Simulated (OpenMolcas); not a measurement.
PBr3: excited-state calculation (part 1 of 3)

System: PBr3 (phosphorus tribromide).
Method: CASPT2/ANO-RCC-VDZP, DKH2 (OpenMolcas 26.06).

Some settings of this run were made unusual or wrong on purpose. The geometry comes from this level: PBE0-D4/def2-TZVP.

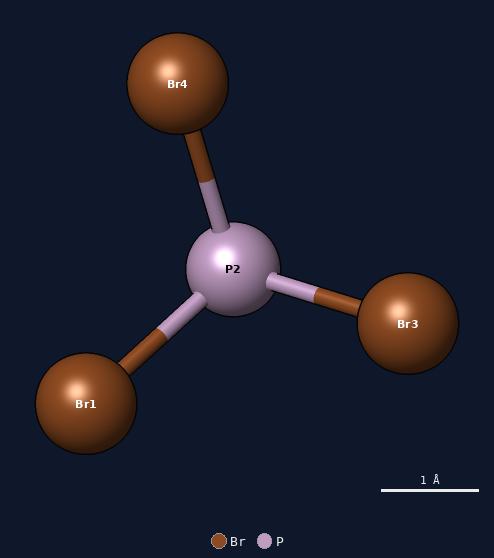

The structure as given in the input (ball-and-stick view, seen on its broad side; atoms are numbered from 1 in the order of the input). Bond lengths as drawn: Br–P 2.22 Å.

## The input
```
&GATEWAY
  Coord
  4
  angstrom
  Br      -0.187020       0.461130       1.938200
  P       -0.627950      -0.405170      -0.060820
  Br       1.282150      -1.446880      -0.516700
  Br      -0.467180       1.390910      -1.360660
  Basis=ANO-RCC-VDZP
  Group=NoSym
  RICD

&SEWARD

&RASSCF
  FileOrb=$CurrDir/step2.RasOrb
  Spin=1
  Nactel=4 0 0
  Inactive=58
  Ras2=5
  CIRoot=3 3 1
  OrbListing=Nothing
  OrbAppear=Compact
  Active=4

&CASPT2
  Multistate=all
```

Run on 1 thread of Intel Xeon (Granite Rapids), 64 GiB of memory available, shared host.

Launched with:
```bash
export MOLCAS_MEM=1860
pymolcas step9.inp > step9.log
```

## The program's output
```
--- Start Module: gateway ---

                                              &GATEWAY

                       available to each process: 1.9 GB of memory, 1 thread

++    Symmetry information:
      ---------------------

                    Character Table for C1

                             E
                    a        1  x, y, xy, Rz, z, xz, Ry, yz, Rx, I
--

++    Basis set information:
      ----------------------

      Basis set label: BR.ANO-RCC...5S4P2D.

      Electronic valence basis set:
      ------------------
      Associated Effective Charge  35.000000 au
      Associated Actual Charge     35.000000 au
      Nuclear Model: Point charge

      Shell  nPrim  nBasis  Cartesian Spherical Contaminant
         s      20       5        X
         p      17       4        X
         d      11       2                 X

      Basis set label: P.ANO-RCC...4S3P1D.

      Electronic valence basis set:
      ------------------
      Associated Effective Charge  15.000000 au
      Associated Actual Charge     15.000000 au
      Nuclear Model: Point charge

      Shell  nPrim  nBasis  Cartesian Spherical Contaminant
         s      17       4        X
         p      12       3        X
         d       5       1                 X

      Basis set label: BR.ANO-RCC...5S4P2D.

      Electronic valence basis set:
      ------------------
      Associated Effective Charge  35.000000 au
      Associated Actual Charge     35.000000 au
      Nuclear Model: Point charge

      Shell  nPrim  nBasis  Cartesian Spherical Contaminant
         s      20       5        X
         p      17       4        X
         d      11       2                 X
--

++    Molecular structure info:
      -------------------------

                    ************************************************
                    **** Cartesian Coordinates / bohr, angstrom ****
                    ************************************************

     Center  Label                x              y              z                     x              y              z
        1      BR1             -0.353417       0.871409       3.662667             -0.187020       0.461130       1.938200
        2      P2              -1.186654      -0.765660      -0.114933             -0.627950      -0.405170      -0.060820
        3      BR3              2.422912      -2.734207      -0.976421              1.282150      -1.446880      -0.516700
        4      BR4             -0.882842       2.628439      -2.571275             -0.467180       1.390910      -1.360660

                    ***************************************
                    *    InterNuclear Distances / bohr    *
                    ***************************************

               1 BR1           2 P2            3 BR3           4 BR4
    1 BR1      0.000000
    2 P2       4.200541        0.000000
    3 BR3      6.498432        4.200750        0.000000
    4 BR4      6.498421        4.200693        6.498426        0.000000

                    *******************************************
                    *    InterNuclear Distances / angstrom    *
                    *******************************************

               1 BR1           2 P2            3 BR3           4 BR4
    1 BR1      0.000000
    2 P2       2.222831        0.000000
    3 BR3      3.438822        2.222941        0.000000
    4 BR4      3.438816        2.222911        3.438819        0.000000
--

            Nuclear Potential Energy            940.46246780 au

--- Stop Module: gateway /rc=_RC_ALL_IS_WELL_ ---
--- Module gateway spent 4 seconds ---

--- Start Module: seward ---

                                              &SEWARD

                       available to each process: 1.9 GB of memory, 1 thread

               SEWARD will generate:
                  Multipole Moment integrals up to order  2
                  Kinetic Energy integrals
                  Nuclear Attraction integrals (point charge)
                  One-Electron Hamiltonian integrals
                  Velocity integrals
                  Relativistic Douglas-Kroll-Hess integrals:
                    - Parametrization         : EXP
                    - DKH order of Hamiltonian: 2
                    - DKH order of Properties : 0
                         - multipole moment operators
                         - electric potential operators
                         - contact operators
                  Orbital angular momentum around (  0.2125   0.1371   0.0206 )
                  Velocity quadrupole around (  0.2125   0.1371   0.0206 )
                  Atomic mean-field integrals
                  RI decomposed two-electron repulsion integrals stored Cholesky style
                   - acCD auxiliary basis
                   - CD Threshold:   1.00E-04

                   Integrals are discarded if absolute value <: 1.00E-14
                   Integral cutoff threshold is set to       <: 1.00E-16

            Nuclear Potential Energy            940.46246780 au

      Basis set specifications :
      Symmetry species         a
      Basis functions           99

--- Stop Module: seward /rc=_RC_ALL_IS_WELL_ ---
--- Module seward spent 4 seconds ---

--- Start Module: rasscf ---

                                              &RASSCF

                       available to each process: 1.9 GB of memory, 1 thread

      Header of the ONEINT file:
      --------------------------

      OrdInt status: non-squared

      Cartesian coordinates in angstrom:
      -----------------------------------------------------
      No.  Label        X            Y            Z
      -----------------------------------------------------
       1   BR1       -0.18702000   0.46113000   1.93820000
       2   P2        -0.62795000  -0.40517000  -0.06082000
       3   BR3        1.28215000  -1.44688000  -0.51670000
       4   BR4       -0.46718000   1.39091000  -1.36066000
      -----------------------------------------------------
      Nuclear repulsion energy =  940.46246780

++    Wave function specifications:
      -----------------------------

      Number of closed shell electrons         116
      Number of electrons in active shells       4
      Max number of holes in RAS1 space          0
      Max nr of electrons in RAS3 space          0
      Number of inactive orbitals               58
      Number of active orbitals                  5
      Number of secondary orbitals              36
      Spin quantum number                      0.0
      State symmetry                             1
--

++    Orbital specifications:
      -----------------------

      Symmetry species                           1
                                                 a
      Frozen orbitals                            0
      Inactive orbitals                         58
      Active orbitals                            5
      RAS1 orbitals                              0
      RAS2 orbitals                              5
      RAS3 orbitals                              0
      Secondary orbitals                        36
      Deleted orbitals                           0
      Number of basis functions                 99
--

++    CI expansion specifications:
      ----------------------------

      Number of CSFs                            50
      Number of spin combinations               55
      Number of determinants                   100
      Number of root(s) required                 3
      Root chosen for geometry opt.              3
      CI roots used                              1     2     3
      weights                                0.333 0.333 0.333
      highest root included in the CI            3
      max. size of the explicit Hamiltonian     50
--

++    Optimization specifications:
      ----------------------------

      RASSCF algorithm: LK RI/DF
      Maximum number of macro iterations       200
      Maximum number of SX iterations          100
      Threshold for RASSCF energy            1.000E-08
      Threshold for max MO rotation          1.000E-01
      Threshold for max BLB element          1.000E-04
      Level shift parameter                  5.000E-01
      Make Quasi-Newton update
--

      The MO-coefficients are taken from the file:
      step2.RasOrb
      Title: RASSCF average (pseudo-natural) orbitals

      Total molecular charge    0.00

      ************************************************************************************************************************
      *                                            Wave function control section                                             *
      ************************************************************************************************************************

                                         RASSCF iterations: Energy and convergence statistics
                                         ----------------------------------------------------

          iter iter root      energy       change     param      element    value   shift minimum  type update hh:mm:ss
 Nr of preliminary CI iterations:   1
      Total energies have been shifted. Add                -8000.00 au
        1   1    3    0  -154.45835769    0.00E+00  -1.46E-05   60  71 1  3.74E-06   0.33   0.00    SX    NO    0:00:00
        2   1    3    0  -154.45835769   -5.72E-10  -1.40E-05   58  60 1 -2.84E-06   0.33   0.00    SX    NO    0:00:00
        3   1    3    0  -154.45835769   -2.24E-10  -1.34E-05   58  60 1 -2.38E-06   0.33   0.00    SX    NO    0:00:00
        4   1    3    0  -154.45835769   -1.31E-10  -1.29E-05   58  60 1 -2.01E-06   0.33   0.00    SX    NO    0:00:00
      Convergence after  4 iterations
        5   1    3    0  -154.45835769   -1.01E-10  -1.29E-05   62  64 1  1.82E-06   0.33   0.00    SX    NO    0:00:00

      ************************************************************************************************************************
                                                      Wave function printout:
                       occupation of active orbitals, and spin coupling of open shells (u,d: Spin up or down)
      ************************************************************************************************************************

      Note: transformation to natural orbitals
      has been made, which may change the order of the CSFs.

      printout of CI-coefficients larger than  0.05 for root  1
      energy=   -8154.593346
      conf/sym  11111     Coeff  Weight
             1  22000  -0.98689 0.97395
             3  2u0d0  -0.09603 0.00922

      printout of CI-coefficients larger than  0.05 for root  2
      energy=   -8154.402714
      conf/sym  11111     Coeff  Weight
             2  2ud00   0.97664 0.95384
             5  u2d00  -0.05467 0.00299
             6  u20d0   0.07098 0.00504
            17  udu0d   0.08246 0.00680
            20  02200  -0.11725 0.01375

      printout of CI-coefficients larger than  0.05 for root  3
      energy=   -8154.379013
      conf/sym  11111     Coeff  Weight
             1  22000  -0.07660 0.00587
             3  2u0d0   0.90108 0.81195
             5  u2d00   0.37153 0.13803
            10  20020  -0.05473 0.00300
            18  ud0ud   0.07566 0.00573
            21  02ud0  -0.08336 0.00695
            26  uudd0  -0.10061 0.01012
            28  uu0dd  -0.06075 0.00369

      Natural orbitals and occupation numbers for root  1
      sym 1:   1.996998   1.973894   0.002845   0.017362   0.008901

      Natural orbitals and occupation numbers for root  2
      sym 1:   1.942632   1.021812   1.006628   0.023759   0.005169

      Natural orbitals and occupation numbers for root  3
      sym 1:   1.818555   1.195687   0.167626   0.803762   0.014370

      ************************************************************************************************************************
      *                                                    Final results                                                     *
      ************************************************************************************************************************

++    Final optimization conditions:
      ------------------------------

      Average CI energy                           -8154.45835769
      RASSCF energy for state  3                  -8154.37901337
      Super-CI energy                                -0.00000000
      RASSCF energy change                           -0.00000000
      Max change in MO coefficients               1.501E-05
      Max non-diagonal density matrix element    -1.290E-05
      Maximum BLB matrix element                  1.825E-06
      (orbital pair  62,  64 in symmetry   1)
      Norm of electronic gradient            6.031E-02
--

      Final state energy(ies):
      ------------------------

::    RASSCF root number  1 Total energy:  -8154.59334618
::    RASSCF root number  2 Total energy:  -8154.40271353
::    RASSCF root number  3 Total energy:  -8154.37901337
      Von Neumann Entropy (Root   1) =  0.12854

      Mulliken population analysis for root number:  1
      -----------------------------------------------

++    Molecular charges:
      ------------------

      Mulliken charges per centre
      ---------------------------

                BR1     P2      BR3     BR4
      Total   35.1557 14.5129 35.1756 35.1558

      N-E     -0.1557  0.4871 -0.1756 -0.1558

      Total electronic charge=  120.000000

      Total            charge=   -0.000000
--

      Expectation values of various properties for root number:  1
      -----------------------------------------------------------

++    Molecular properties:
      ---------------------

      Charge (e):
                      =   -0.0000
      Dipole Moment (debye):
      Origin of the operator (angstrom)=    0.1125    0.0726    0.0109
                   X= -5.6465E-01               Y= -3.6534E-03               Z=  4.7685E-02           Total=  5.6667E-01
      Quadrupole Moment (debye*angstrom):
      Origin of the operator (angstrom)=    0.1125    0.0726    0.0109
                  XX= -6.8522E+01              XY=  2.3834E-01              XZ=  4.4464E-02              YY= -6.8515E+01
                  YZ=  5.5488E-02              ZZ= -6.8770E+01
      In traceless form (debye*angstrom)
                  XX=  1.2018E-01              XY=  3.5751E-01              XZ=  6.6695E-02              YY=  1.3138E-01
                  YZ=  8.3232E-02              ZZ= -2.5156E-01
--

      LoProp population analysis for root number:  1
      -----------------------------------------------

++    LoProp analysis:
      ----------------

++    Static properties:
      ------------------

      LoProp Charges per center

                   BR1      P2       BR3      BR4
      Nuclear     35.0000  15.0000  35.0000  35.0000
      Electronic -35.1787 -14.4520 -35.1906 -35.1788

      Total       -0.1787   0.5480  -0.1906  -0.1788
--

      Natural Bond Order analysis for root number:  1
```

The OpenMolcas run behind this (4 atoms in its input) took 17 s on one thread of Intel Xeon 6975P-C (Granite Rapids). The machine was shared, so the time is rough.
